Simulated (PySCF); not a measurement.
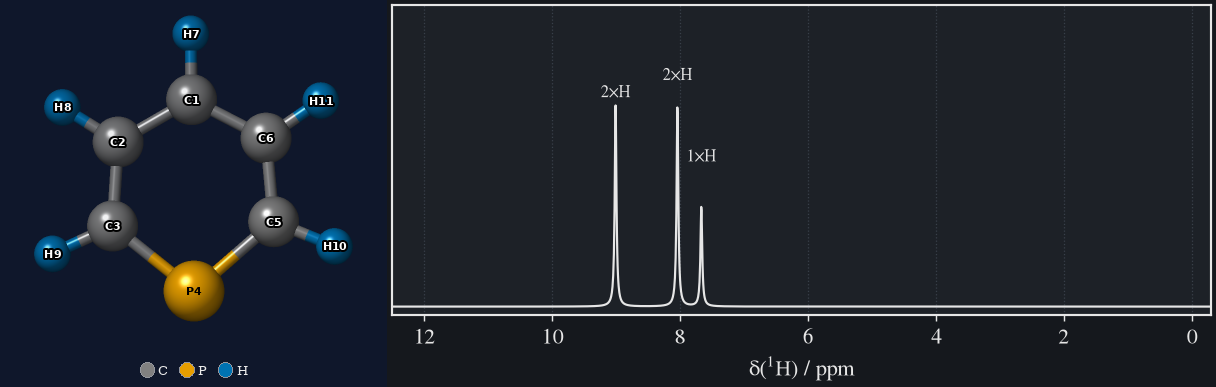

Spectrum and numbered structure of C₅H₅P (phosphabenzene), SMILES c1ccpcc1. GIAO shifts, WP04/pcSseg-2 (IEF-PCM chloroform) in PySCF 2.14.0, at a PBE0-D3(BJ)/def2-TZVP geometry (no frequency check), against TMS for ¹H computed at the same level. fully decoupled, line heights follow the number of nuclei, widths are arbitrary (no quadrupolar broadening); values of one conformer, averaged over methyl-type rotors and exact or near symmetry.

Q: Which atoms give which ¹H line?

A:
| δ (ppm) | nuclei | atoms |
| --- | --- | --- |
| 9.01 | 2 | H9, H10 |
| 8.04 | 2 | H8, H11 |
| 7.67 | 1 | H7 |

Timing: the WP04/pcSseg-2 NMR shielding run behind this (11 atoms in its input) took 82 s of wall time on 2 threads of Intel Xeon at 2.5 GHz, with a peak memory of 2 GiB. The host was shared with other jobs, which can slow a run.
